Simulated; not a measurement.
# Run report: Sr₈NbTi₇O₂₄, geometry relaxation (part 1 of 3)

Sr₈NbTi₇O₂₄ (defect cell, 40 atoms in the cell), computed with DFT, PBEsol, PAW, plane waves.

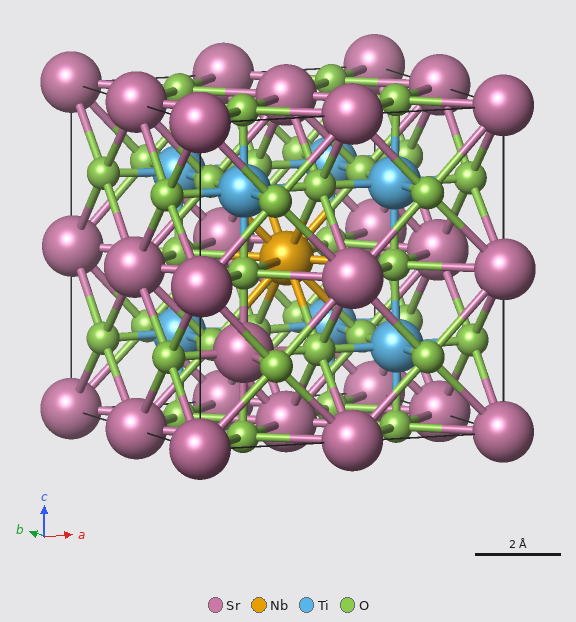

**Figure 1.** The starting structure (ball-and-stick view of the cell of the calculation, seen slightly off an axis). An atom can appear more than once, as a periodic image.

**Input**
```yaml
crystal:
  lattice:
    - [7.782821, 0.000000, 0.000000]
    - [0.000000, 7.782821, 0.000000]
    - [0.000000, 0.000000, 7.782821]
  atoms:
    - { symbol: Sr, position: [0.999058, 0.999739, 0.002531] }
    - { symbol: Sr, position: [0.001551, 0.992767, 0.501035] }
    - { symbol: Sr, position: [0.002384, 0.501330, 0.002948] }
    - { symbol: Sr, position: [0.996753, 0.501374, 0.497915] }
    - { symbol: Sr, position: [0.501680, 0.000500, 0.002158] }
    - { symbol: Sr, position: [0.502928, 0.999932, 0.499299] }
    - { symbol: Sr, position: [0.496723, 0.501164, 0.998589] }
    - { symbol: Sr, position: [0.248607, 0.250169, 0.255079], spin: 0.125 }
    - { symbol: Nb, position: [0.497329, 0.499936, 0.499103], spin: 0.125 }
    - { symbol: Ti, position: [0.250988, 0.248596, 0.749488] }
    - { symbol: Ti, position: [0.251528, 0.753074, 0.252064] }
    - { symbol: Ti, position: [0.248665, 0.748333, 0.745546] }
    - { symbol: Ti, position: [0.753437, 0.247339, 0.248837] }
    - { symbol: Ti, position: [0.747678, 0.252891, 0.747845] }
    - { symbol: Ti, position: [0.748444, 0.754169, 0.252412] }
    - { symbol: Ti, position: [0.749413, 0.747557, 0.747135] }
    - { symbol: O, position: [0.247228, 0.251160, 0.996983], spin: 0.125 }
    - { symbol: O, position: [0.247614, 0.244237, 0.498295], spin: 0.125 }
    - { symbol: O, position: [0.250680, 0.750114, 0.996879] }
    - { symbol: O, position: [0.247999, 0.750502, 0.497628] }
    - { symbol: O, position: [0.751547, 0.249001, 0.001926] }
    - { symbol: O, position: [0.747133, 0.253592, 0.496845] }
    - { symbol: O, position: [0.751681, 0.750507, 0.998471] }
    - { symbol: O, position: [0.749748, 0.751441, 0.503108] }
    - { symbol: O, position: [0.001403, 0.247854, 0.252877], spin: 0.125 }
    - { symbol: O, position: [0.996010, 0.248726, 0.749878] }
    - { symbol: O, position: [0.998971, 0.751270, 0.248660] }
    - { symbol: O, position: [0.000230, 0.751959, 0.754000] }
    - { symbol: O, position: [0.498543, 0.252578, 0.249314], spin: 0.125 }
    - { symbol: O, position: [0.499754, 0.250045, 0.752689] }
    - { symbol: O, position: [0.497610, 0.749892, 0.246079] }
    - { symbol: O, position: [0.500349, 0.747244, 0.751169] }
    - { symbol: O, position: [0.249462, 0.996945, 0.243369], spin: 0.125 }
    - { symbol: O, position: [0.247741, 0.000109, 0.748460] }
    - { symbol: O, position: [0.251924, 0.496062, 0.248710], spin: 0.125 }
    - { symbol: O, position: [0.246250, 0.498719, 0.747886] }
    - { symbol: O, position: [0.750590, 0.998223, 0.245524] }
    - { symbol: O, position: [0.750037, 0.000215, 0.747884] }
    - { symbol: O, position: [0.747192, 0.500517, 0.247114] }
    - { symbol: O, position: [0.748374, 0.501145, 0.750926] }
  symmetry: { detect: false }
kpoints:
  mp_grid: { grid: [1, 1, 1], shift: [0.25, 0.25, 0.25] }
hamiltonian:
  xc: pbesol
magnetization:
  spin_polarized: true
scf:
  occupations: { method: fermi_dirac, width: 0.01 }
relax:
  f_tol: 0.03
  max_steps: 80
  escape_saddle: false
  adjacent_minimum: "off"
output:
  forces: true
  eigenvalues: true
  populations: true
```

Run as:
```bash
dft run in.yaml --threads 4 --pin off --max-ram 61750MiB --runs-dir r --events-out ev --progress --plain --backend cuda --devices 0, --max-vram 37GiB
```

**Output**
```
Pseudopotentials: kind: paw
Functional definition: PBEsol
  exchange = pbesol_x
  correlation = pbesol_c
Crystal: 40 atoms, lattice volume = 471.423 Å³
Basis set: ecut = 420 eV, 9171 PW (Γ), exchange–correlation on 108×108×108 points (8 copies of the dense FFT grid, shifted against one another)
Bands: 201, of which v1, the nominal top of the filled ones, is band 161 counted from 1 (160 counted from 0)
Symmetry: 1 space group operations
k-points: 1
Non-local potential: Sr, projectors of the file, l = 0: 3, l = 1: 2, l = 2: 2
Non-local potential: Nb, projectors of the file, l = 0: 3, l = 1: 2, l = 2: 2, l = 3: 1
Non-local potential: Ti, projectors of the file, l = 0: 3, l = 1: 2, l = 2: 3, l = 3: 1
Non-local potential: O, projectors of the file, l = 0: 2, l = 1: 2, l = 2: 1
PAW form: soft (Blöchl's): semilocal exchange-correlation on the pseudo side does not see the compensation charge
PAW frozen core: Sr, regenerated for the run's functional, and the local potential with it (the file was generated under x = pbe(κ = 0.804, μ = 0.2195149727645171), c = pbe(β = 0.06672455060314922))
PAW frozen core: Nb, regenerated for the run's functional, and the local potential with it (the file was generated under x = pbe(κ = 0.804, μ = 0.2195149727645171), c = pbe(β = 0.06672455060314922))
PAW frozen core: Ti, regenerated for the run's functional, and the local potential with it (the file was generated under x = pbe(κ = 0.804, μ = 0.2195149727645171), c = pbe(β = 0.06672455060314922))
PAW frozen core: O, regenerated for the run's functional, and the local potential with it (the file was generated under x = pbe(κ = 0.804, μ = 0.2195149727645171), c = pbe(β = 0.06672455060314922))
PAW one-centre angular grid: Sr, 110 points (default); XC on 64 Gauss nodes
PAW one-centre angular grid: Nb, 590 points (default); XC on 64 Gauss nodes
PAW one-centre angular grid: Ti, 590 points (default); XC on 64 Gauss nodes
PAW one-centre angular grid: O, 110 points (default); XC on 64 Gauss nodes
Initial density: superposition of atomic densities (chi_scale 0.1, normalization cell, long waves kept (reshape's long-wave potential 0.08 eV rms))
Starting moments: Σ|m| = 1 μB on 8 of 40 sites
Initial wavefunctions: pseudopotential atomic-orbital guess
Functional: x = pbesol(κ = 0.804, μ = 0.12345679012345678), c = pbesol(β = 0.046)
SCF iter   1: F=—  HF=-63250.553854 eV  |F-HF|=—  |Δ(HF+E_count)|=         —  Δρ=3.23e-2 (↑3.20e-2 ↓3.23e-2)  dr2=3.46e1  dr2_m=1.06e-1  M=0.317 μB ∫|m|=0.754 μB  β_m=0.30  ethr=3.10e-3  ⟨swp⟩=6.5  Hψ=1933  notcnv=0  defer=21
Mixer restart at iter 1: flushing history
preconditioner: auto → Kerker (q_TF=auto, 2.559 Å⁻¹)  [metal: Δε(μ)=0.013 eV  Ē_g=12.415 eV  σ=0.010 eV  W_gap=0.32  n_scr=146 (ndim 8)  ℏωp=26.5 eV  f_vac=0.000  D(μ)=45.01/eV (n_scr^D=586)]
spin=Collinear: Kerker preconditioning applied to the charge; magnetization (m = ρ↑ − ρ↓) channel mixes plain (no charge-response kernel on spin).
SCF iter   2: F=—  HF=-63254.516696 eV  |F-HF|=—  |Δ(HF+E_count)|=    3.96e0  Δρ=2.43e-2 (↑2.30e-2 ↓2.43e-2)  dr2=2.63e1  dr2_m=7.38e-2  M=0.315 μB ∫|m|=0.731 μB  β_m=0.65  ethr=3.10e-3  ⟨swp⟩=2.0  Hψ=477  notcnv=0  defer=66
SCF iter   3: F=—  HF=-63260.127928 eV  |F-HF|=—  |Δ(HF+E_count)|=    5.61e0  Δρ=1.35e-2 (↑1.35e-2 ↓1.35e-2)  dr2=1.03e1  dr2_m=6.17e-3  M=0.408 μB ∫|m|=0.696 μB  β_m=0.64  ethr=3.10e-3  ⟨swp⟩=4.0  Hψ=743  notcnv=0  defer=66
SCF iter   4: F=—  HF=-63257.241028 eV  |F-HF|=—  |Δ(HF+E_count)|=    2.89e0  Δρ=8.10e-3 (↑8.10e-3 ↓7.86e-3)  dr2=2.90e0  dr2_m=6.37e-3  M=0.532 μB ∫|m|=0.738 μB  β_m=0.79  ethr=3.10e-3  ⟨swp⟩=4.0  Hψ=650  notcnv=0  defer=66
SCF iter   5: F=—  HF=-63258.672617 eV  |F-HF|=—  |Δ(HF+E_count)|=    1.43e0  Δρ=7.91e-3 (↑7.91e-3 ↓6.66e-3)  dr2=1.43e0  dr2_m=1.66e-2  M=0.556 μB ∫|m|=1.056 μB  β_m=0.76  ethr=9.05e-4  ⟨swp⟩=3.0  Hψ=789  notcnv=0  defer=66
SCF iter   6: F=—  HF=-63258.643966 eV  |F-HF|=—  |Δ(HF+E_count)|=   2.87e-2  Δρ=3.13e-3 (↑3.13e-3 ↓2.85e-3)  dr2=3.73e-1  dr2_m=8.72e-3  M=0.604 μB ∫|m|=1.105 μB  β_m=0.85  ethr=4.45e-4  ⟨swp⟩=3.0  Hψ=680  notcnv=0  defer=66
SCF iter   7: F=—  HF=-63259.125244 eV  |F-HF|=—  |Δ(HF+E_count)|=         —  Δρ=1.42e-2 (↑1.42e-2 ↓8.76e-3)  dr2=2.76e-1  dr2_m=5.16e-1  M=1.000 μB ∫|m|=2.734 μB  β_m=1.00  ethr=1.16e-4  ⟨swp⟩=3.5  Hψ=747  notcnv=0  defer=63
Mixer restart at iter 7: flushing history
SCF iter   8: F=—  HF=-63258.866841 eV  |F-HF|=—  |Δ(HF+E_count)|=   2.58e-1  Δρ=3.35e-3 (↑3.35e-3 ↓2.85e-3)  dr2=1.42e-1  dr2_m=6.20e-3  M=1.000 μB ∫|m|=2.826 μB  β_m=0.85  ethr=1.56e-5  ⟨swp⟩=4.5  Hψ=1022  notcnv=0  defer=63
SCF iter   9: F=—  HF=-63258.867168 eV  |F-HF|=—  |Δ(HF+E_count)|=   3.27e-4  Δρ=2.76e-3 (↑2.76e-3 ↓2.52e-3)  dr2=1.12e-1  dr2_m=2.39e-3  M=1.000 μB ∫|m|=2.896 μB  β_m=0.68  ethr=1.56e-5  ⟨swp⟩=3.5  Hψ=791  notcnv=0  defer=63
SCF iter  10: F=—  HF=-63258.846395 eV  |F-HF|=—  |Δ(HF+E_count)|=   2.08e-2  Δρ=8.83e-4 (↑8.83e-4 ↓3.83e-4)  dr2=6.55e-3  dr2_m=9.22e-4  M=1.000 μB ∫|m|=2.828 μB  β_m=0.84  ethr=1.56e-5  ⟨swp⟩=3.0  Hψ=657  notcnv=0  defer=63
SCF iter  11: F=—  HF=-63258.850942 eV  |F-HF|=—  |Δ(HF+E_count)|=   4.55e-3  Δρ=5.33e-4 (↑5.33e-4 ↓2.00e-4)  dr2=5.51e-3  dr2_m=2.78e-4  M=1.000 μB ∫|m|=2.801 μB  β_m=0.92  ethr=2.04e-6  ⟨swp⟩=2.5  Hψ=734  notcnv=0  defer=63
SCF iter  12: F=—  HF=-63258.850635 eV  |F-HF|=—  |Δ(HF+E_count)|=   3.07e-4  Δρ=4.46e-4 (↑4.46e-4 ↓3.46e-4)  dr2=2.69e-3  dr2_m=1.36e-4  M=1.000 μB ∫|m|=2.830 μB  β_m=0.76  ethr=1.72e-6  ⟨swp⟩=2.5  Hψ=705  notcnv=0  defer=63
SCF iter  13: F=—  HF=-63258.850294 eV  |F-HF|=—  |Δ(HF+E_count)|=   3.41e-4  Δρ=3.45e-4 (↑3.45e-4 ↓1.01e-4)  dr2=8.75e-4  dr2_m=1.57e-4  M=1.000 μB ∫|m|=2.846 μB  β_m=0.88  ethr=8.38e-7  ⟨swp⟩=2.0  Hψ=721  notcnv=0  defer=63
SCF iter  14: F=—  HF=-63258.850422 eV  |F-HF|=—  |Δ(HF+E_count)|=   1.28e-4  Δρ=1.60e-4 (↑1.60e-4 ↓1.14e-4)  dr2=3.85e-4  dr2_m=1.55e-5  M=1.000 μB ∫|m|=2.845 μB  β_m=0.74  ethr=2.72e-7  ⟨swp⟩=2.0  Hψ=727  notcnv=0  defer=63
SCF iter  15: F=—  HF=-63258.850371 eV  |F-HF|=—  |Δ(HF+E_count)|=   5.07e-5  Δρ=1.53e-4 (↑1.53e-4 ↓4.55e-5)  dr2=1.96e-4  dr2_m=3.21e-5  M=1.000 μB ∫|m|=2.843 μB  β_m=0.87  ethr=1.20e-7  ⟨swp⟩=2.0  Hψ=536  notcnv=0  defer=63
SCF iter  16: F=—  HF=-63258.850386 eV  |F-HF|=—  |Δ(HF+E_count)|=   1.46e-5  Δρ=4.54e-5 (↑4.54e-5 ↓4.09e-5)  dr2=6.31e-5  dr2_m=4.72e-7  M=1.000 μB ∫|m|=2.844 μB  β_m=0.82  ethr=6.10e-8  ⟨swp⟩=2.0  Hψ=713  notcnv=0  defer=63
SCF iter  17: F=—  HF=-63258.850378 eV  |F-HF|=—  |Δ(HF+E_count)|=   8.18e-6  Δρ=4.63e-5 (↑4.63e-5 ↓2.76e-5)  dr2=2.95e-5  dr2_m=1.43e-6  M=1.000 μB ∫|m|=2.844 μB  β_m=0.73  ethr=1.96e-8  ⟨swp⟩=2.0  Hψ=627  notcnv=0  defer=63
SCF iter  18: F=—  HF=-63258.850376 eV  |F-HF|=—  |Δ(HF+E_count)|=   1.47e-6  Δρ=2.56e-5 (↑2.56e-5 ↓1.20e-5)  dr2=3.00e-6  dr2_m=8.55e-7  M=1.000 μB ∫|m|=2.847 μB  β_m=0.86  ethr=9.19e-9  ⟨swp⟩=2.0  Hψ=533  notcnv=0  defer=63
SCF iter  19: F=—  HF=-63258.850378 eV  |F-HF|=—  |Δ(HF+E_count)|=         —  Δρ=1.58e-5 (↑1.58e-5 ↓7.77e-6)  dr2=1.54e-6  dr2_m=3.35e-7  M=1.000 μB ∫|m|=2.847 μB  β_m=0.86  ethr=9.34e-10  ⟨swp⟩=2.0  Hψ=713  notcnv=0  defer=63
Mixer restart at iter 19: flushing history
SCF iter  20: F=-63258.850377 eV  HF=-63258.850378 eV  |F-HF|=1.01e-6  |Δ(HF+E_count)|=   3.98e-7  Δρ=2.02e-5 (↑2.02e-5 ↓6.25e-6)  dr2=1.68e-6  dr2_m=4.17e-7  M=1.000 μB ∫|m|=2.847 μB  ethr=4.80e-10  ⟨swp⟩=14.0  Hψ=2256  notcnv=0
relax step   1: F+E_penalty+E_count = -63258.85037749 eV  Δ(F+E_penalty+E_count) = +0.000e0 eV  max|allowed force component| = 8.863e0 eV/Å  Δτ_max = 0.0000 Å  (20 SCF iters, dr2 threshold 2.25e-5 eV, accepted)
Initial density: handed on by an earlier stage of this run
Starting moments: Σ|m| = 1 μB on 8 of 40 sites; this step starts from the density that it was given
Initial wavefunctions: those handed on with the density
preconditioner: auto → Kerker (q_TF=auto, 2.559 Å⁻¹)  [metal: Δε(μ)=0.010 eV  Ē_g=12.068 eV  σ=0.010 eV  W_gap=0.25  n_scr=146 (ndim 8)  ℏωp=26.5 eV  f_vac=0.000  D(μ)=46.99/eV (n_scr^D=618)]
spin=Collinear: Kerker preconditioning applied to the charge; magnetization (m = ρ↑ − ρ↓) channel mixes plain (no charge-response kernel on spin).
Mixer restart at iter 10: flushing history
relax step   2: F+E_penalty+E_count = -63264.51125350 eV  Δ(F+E_penalty+E_count) = -5.661e0 eV  max|allowed force component| = 2.415e0 eV/Å  Δτ_max = 0.1958 Å  (15 SCF iters, dr2 threshold 1.00e-4 eV, accepted)
preconditioner: auto → Resta (q_TF=auto, 2.559 Å⁻¹)  ε∞=5.8  [insulator: Δε(μ)=0.274 eV  Ē_g=12.167 eV  σ=0.010 eV  W_gap=1.00  n_scr=146 (ndim 8)  ℏωp=26.5 eV  f_vac=0.000  D(μ)=0.00/eV (n_scr^D=0)  ε∞_Penn≈5.8]
spin=Collinear: Resta preconditioning applied to the charge; magnetization (m = ρ↑ − ρ↓) channel mixes plain (no charge-response kernel on spin).
relax step   3: F+E_penalty+E_count = -63266.15416774 eV  Δ(F+E_penalty+E_count) = -1.643e0 eV  max|allowed force component| = 2.295e0 eV/Å  Δτ_max = 0.1979 Å  (10 SCF iters, dr2 threshold 1.00e-4 eV, accepted)
preconditioner: auto → Resta (q_TF=auto, 2.559 Å⁻¹)  ε∞=5.6  [insulator: Δε(μ)=0.375 eV  Ē_g=12.353 eV  σ=0.010 eV  W_gap=1.00  n_scr=146 (ndim 8)  ℏωp=26.5 eV  f_vac=0.000  D(μ)=0.00/eV (n_scr^D=0)  ε∞_Penn≈5.6]
spin=Collinear: Resta preconditioning applied to the charge; magnetization (m = ρ↑ − ρ↓) channel mixes plain (no charge-response kernel on spin).
relax step   4: F+E_penalty+E_count = -63267.43872895 eV  Δ(F+E_penalty+E_count) = -1.285e0 eV  max|allowed force component| = 1.641e0 eV/Å  Δτ_max = 0.1920 Å  (8 SCF iters, dr2 threshold 1.00e-4 eV, accepted)
preconditioner: auto → Resta (q_TF=auto, 2.559 Å⁻¹)  ε∞=5.6  [insulator: Δε(μ)=0.059 eV  Ē_g=12.402 eV  σ=0.010 eV  W_gap=0.90  n_scr=146 (ndim 8)  ℏωp=26.5 eV  f_vac=0.002  D(μ)=12.21/eV (n_scr^D=80)  ε∞_Penn≈5.6]
spin=Collinear: Resta preconditioning applied to the charge; magnetization (m = ρ↑ − ρ↓) channel mixes plain (no charge-response kernel on spin).
relax step   5: F+E_penalty+E_count = -63268.39097925 eV  Δ(F+E_penalty+E_count) = -9.523e-1 eV  max|allowed force component| = 2.875e0 eV/Å  Δτ_max = 0.1951 Å  (12 SCF iters, dr2 threshold 1.00e-4 eV, accepted)
preconditioner: auto → Resta (q_TF=auto, 2.559 Å⁻¹)  ε∞=5.6  [insulator: Δε(μ)=0.235 eV  Ē_g=12.393 eV  σ=0.010 eV  W_gap=1.00  n_scr=146 (ndim 8)  ℏωp=26.5 eV  f_vac=0.002  D(μ)=0.00/eV (n_scr^D=0)  ε∞_Penn≈5.6]
spin=Collinear: Resta preconditioning applied to the charge; magnetization (m = ρ↑ − ρ↓) channel mixes plain (no charge-response kernel on spin).
relax step   6: F+E_penalty+E_count = -63269.86668932 eV  Δ(F+E_penalty+E_count) = -1.476e0 eV  max|allowed force component| = 2.301e0 eV/Å  Δτ_max = 0.2000 Å  (11 SCF iters, dr2 threshold 1.00e-4 eV, accepted)
preconditioner: auto → Resta (q_TF=auto, 2.559 Å⁻¹)  ε∞=5.6  [insulator: Δε(μ)=0.389 eV  Ē_g=12.325 eV  σ=0.010 eV  W_gap=1.00  n_scr=146 (ndim 8)  ℏωp=26.5 eV  f_vac=0.002  D(μ)=0.00/eV (n_scr^D=0)  ε∞_Penn≈5.6]
spin=Collinear: Resta preconditioning applied to the charge; magnetization (m = ρ↑ − ρ↓) channel mixes plain (no charge-response kernel on spin).
```

Time and hardware: the PBEsol relaxation behind this (40 atoms in its input) needed 37 s of wall time on one NVIDIA H100 GPU, with 4 threads of AMD EPYC 7R13. The host was shared, so the time is rough. The program was a development build.
